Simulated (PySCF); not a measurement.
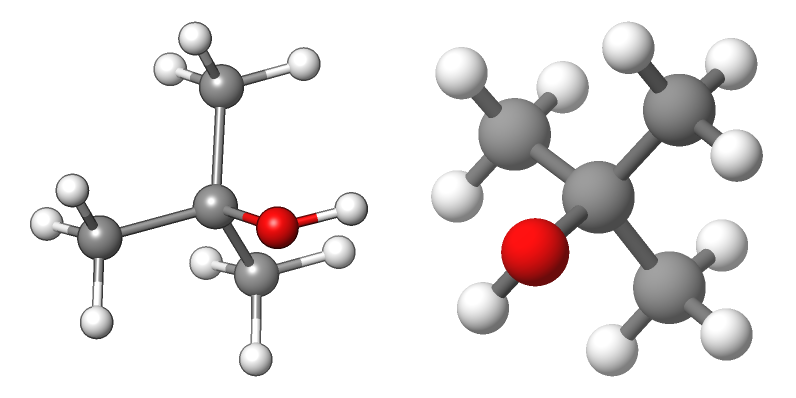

The same structure drawn twice, from different directions. Colours: carbon grey, oxygen red, hydrogen white.

The geometry was computed by an optimisation with GFN2-xTB. No frequency run is at hand to confirm it as a minimum.

Question: Give the formula.

Answer: C4H10O, 15 atoms: 4 carbon, 10 hydrogen and 1 oxygen.

Question: Name functional groups in it.

Answer: Among them: alcohol.

More results for the same structure follow; atom numbers are the same in all pictures, views and colours differ.

**Geometry**

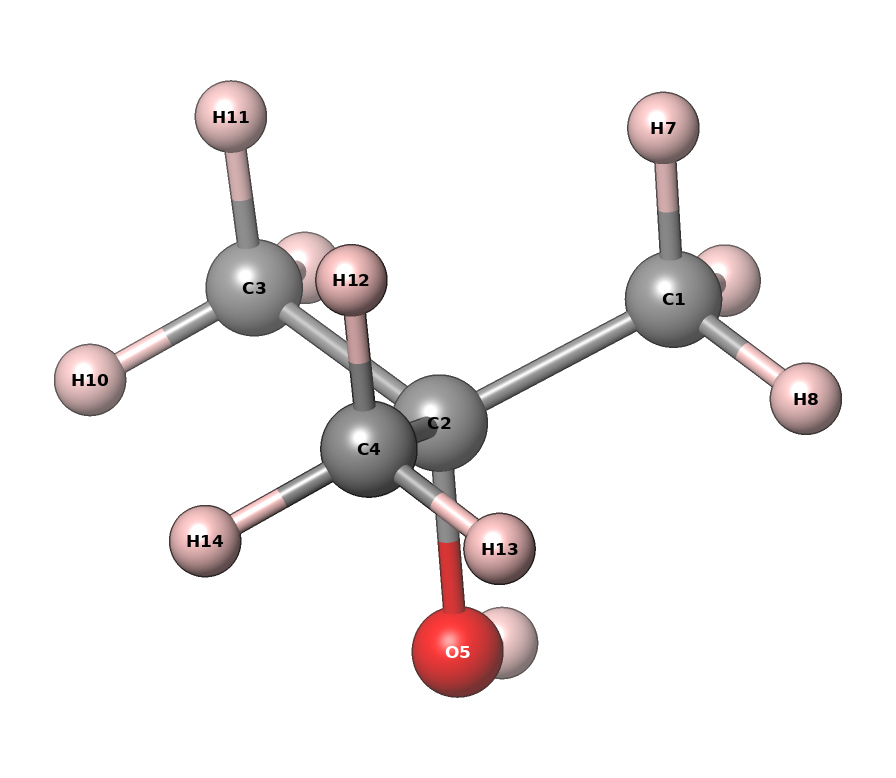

C2 lies behind C4. The molecule seen a little off the C4–C2 bond, C4 in front. Distant atoms are faded towards the background colour. No frequency run is at hand to confirm it as a minimum.

Question: What is the torsion angle H12–C4–C2–O5? The sign is positive where the front bond must turn clockwise to cover the back bond.

Answer: 180°, antiperiplanar (anti). The bonds about C4–C2 are staggered.

**Dipole moment**

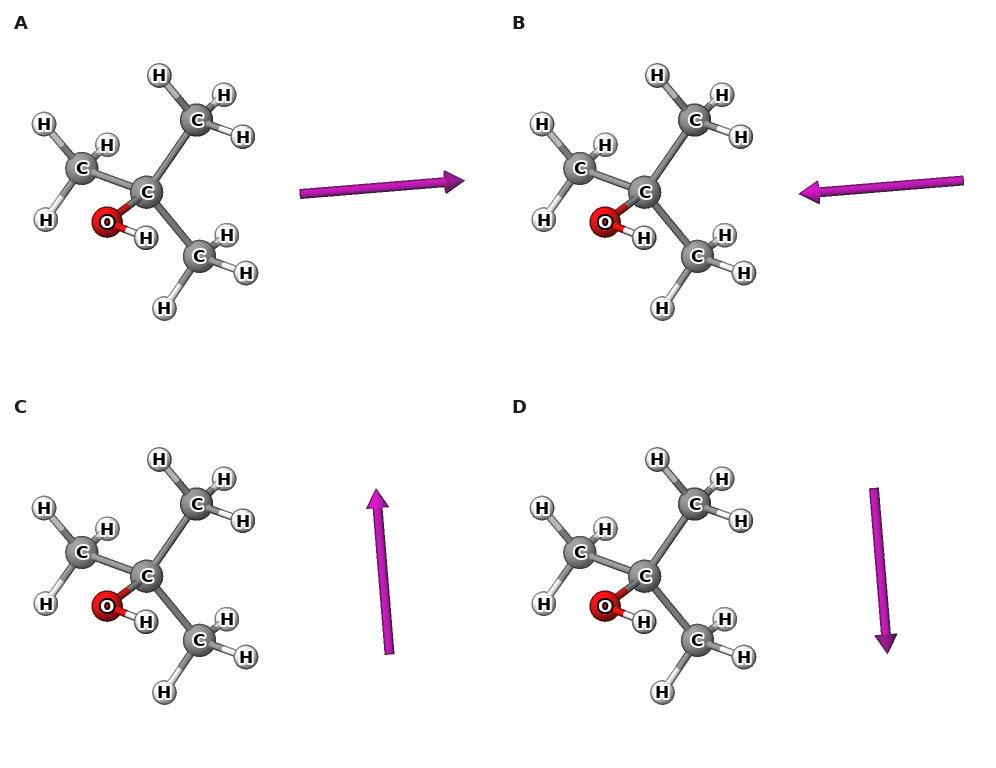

The same molecule four times, each with an arrow. No frequency run is at hand to confirm it as a minimum. Properties computed with PBE0/pcSseg-1, gas phase (PySCF 2.14.0).

Question: Which arrow points along the dipole moment, from the negative to the positive end?

Answer: A. The dipole moment is 1.55 D.

**NMR shielding**

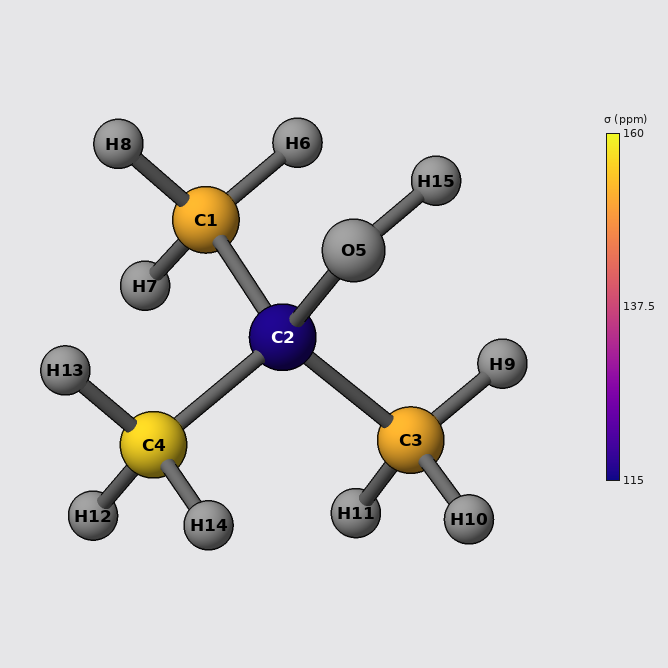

Atoms are coloured by their isotropic NMR shieldings (C only, the others grey). No frequency run is at hand to confirm it as a minimum. Method: GIAO PBE0/pcSseg-1 NMR shielding, non-relativistic, gas phase (PySCF 2.14.0).

Question: Which C atom is the most shielded (lowest chemical shift)?

Answer: C4 (156.3 ppm).

Question: Which C atom is the least shielded (highest chemical shift)?

Answer: C2 (116.3 ppm).

Question: How wide is the range of C shifts?

Answer: 40.0 ppm.

Give the isotropic NMR shieldings of the C atoms atom by atom.

| atom | σ (ppm) |
| --- | --- |
| C1 | 152.5 |
| C2 | 116.3 |
| C3 | 152.6 |
| C4 | 156.3 |

**Bond orders**

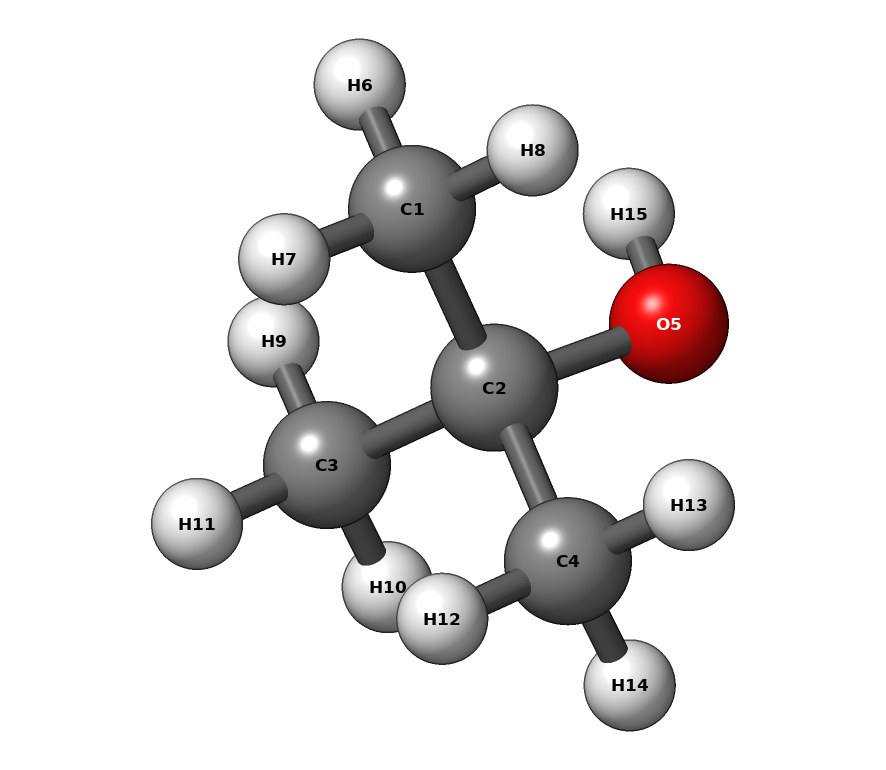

Every bond is drawn as one stick. No frequency run is at hand to confirm it as a minimum. Method: PBE0/pcSseg-1 (PySCF 2.14.0).

List the Mayer bond orders of C1–C2, C2–C4, C2–O5, C1–H6, C1–H8, C1–H7, C4–H12, C4–H13, O5–H15 (one bond of each equivalent set).

| bond | Mayer order | length (Å) |
| --- | --- | --- |
| C1–C2 | 1.01 | 1.533 |
| C2–C4 | 1.00 | 1.528 |
| C2–O5 | 0.93 | 1.420 |
| C1–H6 | 0.96 | 1.089 |
| C1–H8 | 0.96 | 1.087 |
| C1–H7 | 0.96 | 1.086 |
| C4–H12 | 0.96 | 1.086 |
| C4–H13 | 0.96 | 1.086 |
| O5–H15 | 0.95 | 0.963 |

**Quadrupole coupling**

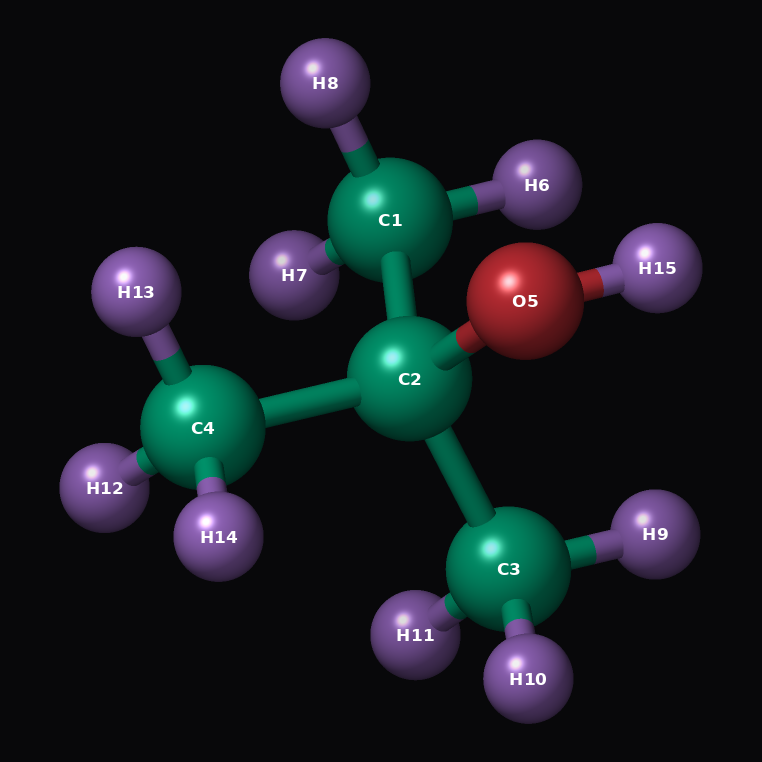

No frequency run is at hand to confirm it as a minimum. Electric field gradients from the ground-state density, PBE0/pcSseg-1 (PySCF 2.14.0), non-relativistic apart from any core potentials.

Give the largest field-gradient component, the quadrupole coupling constant and the asymmetry for 17O at O5 (Q = −25.6 mb).

| atom | V_zz (a.u.) | e²qQ/h (MHz) | η |
| --- | --- | --- | --- |
| O5 | −1.962 | 11.80 | 0.91 |

Cost: the PBE0/pcSseg-1 NMR shielding run behind this (15 atoms in its input) took 11 s on one thread (processor not recorded).
